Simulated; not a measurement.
# Electron bands of AlCl₃ monolayer

AlCl₃ monolayer, with a = 5.951 Å in the plane. These bands were computed with PBE (a plane-wave cutoff of 420 eV and 12 × 12 × 1 k-points). Zero is the top of the valence band.

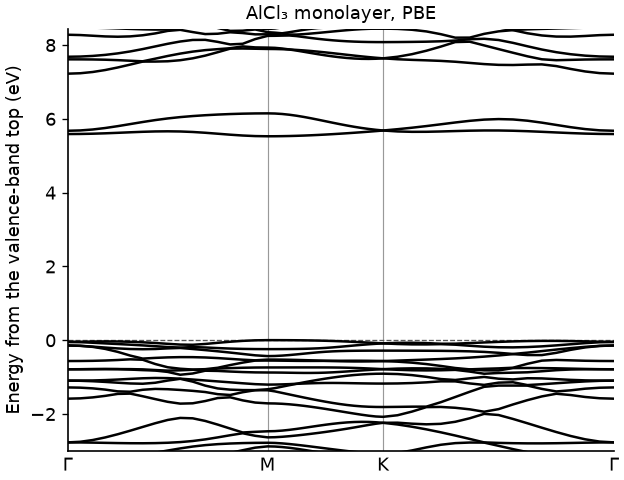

**Where on the path is the highest filled state?** At M.

**Where does the lowest empty state lie?** At M.

**Is the gap on this path direct, and how large is it?** Direct, 5.53 eV.

Gaps from PBE tend to fall short of measured ones, often by a third or more.

Measured cost: 13 s on 2 threads of AMD EPYC 9R45 (Zen 5), shared host (SCF, bands and DOS, PBE-D3(BJ), AlCl3, 8 atoms, k-mesh 12×12×1, cutoff 420 eV).
